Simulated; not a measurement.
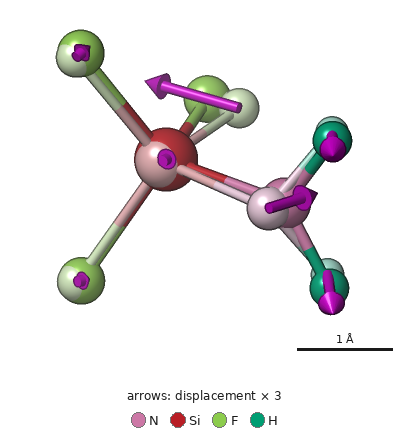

A relaxation of SiNH2F3. The starting structure is drawn faded, the final one solid; purple arrows show the displacements, 3 times their true length. The two geometries are superimposed by the best rigid fit.

A ball-and-stick model, seen at a tilt.

The run was meant to prepare an end point of a later path (inversion) calculation, from a guessed geometry; whether the relaxed structure still is that end point isn't judged here.

Theory: RKS PBE0-D4/def2-SVP. Set-up: no spin polarisation; force threshold 0.015 eV/Å; at most 40 steps.

Atoms of which element are displaced furthest, and by how much?

Fluorine: up to 0.40 Å, against 0.29 Å for hydrogen.

What did the optimiser do to the structure, and how much energy did it gain?

An F atom moves most after the best rigid fit: 0.40 Å. By element the largest moves are F 0.40 Å, H 0.29 Å, N 0.25 Å, Si 0.09 Å. Near-neighbour distances that change, for instance: H–N 1.059 → 1.012 Å, N–Si 1.653 → 1.679 Å, F–Si 1.579 → 1.600 Å, F–Si 1.625 → 1.604 Å. Bond angles that change, for instance: Si–N–H 106.1° → 122.4°, Si–N–H 107.2° → 122.7°, H–N–H 101.0° → 113.3°. After 7 geometry steps the energy has fallen by 9.25 kcal/mol. Largest force component: 2.6 eV/Å at the start, 0.0009 eV/Å at the end.

Timing: the PBE0-D4/def2-SVP relaxation behind this (7 atoms in its input) took 44 s (wall time) on one thread of Arm Neoverse N1, with a peak memory of 0.16 GiB. The command was `dft run input.yaml --threads 1 --pin off --max-ram 2048MiB --backend cpu --events-out ev --progress --plain --runs-dir out`. The host was shared, so the time is rough. The program was a development build.
